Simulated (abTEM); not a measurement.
# Rocking curve of the 010 reflection of CuCl

CuCl, hexagonal, space group P6₃mc (No. 186), a = 3.853 Å and c = 6.287 Å. A beam of 200 keV electrons is tilted in steps through the Bragg condition of 010 (1.0 on the axis, a tilt of 3.76 mrad), in a multislice simulation (abTEM) with the atoms at rest. It is also turned 55 mrad off the zone axis [100], so that at the Bragg condition 74 % or more of the intensity stays in the row of reflections through the direct beam and 010.

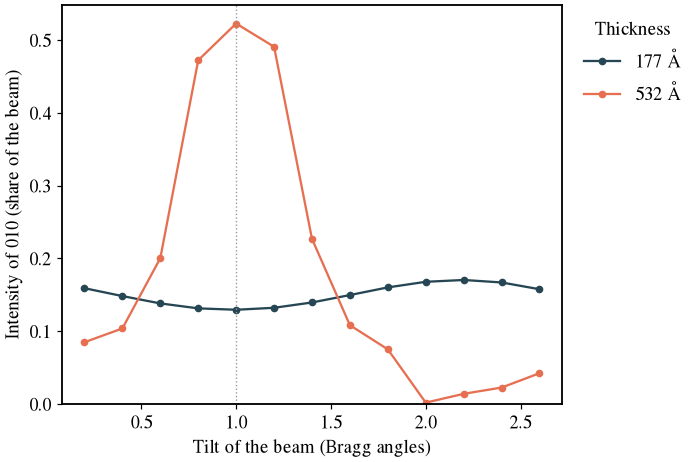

Behind 532 Å the highest value shown is 52 %, at the Bragg condition. This is not the usual form of CuCl, which has the space group F4̄3m.

The run (abTEM, rocking curves, CuCl) took 69 s on 1 thread of Arm Neoverse N1, shared host.
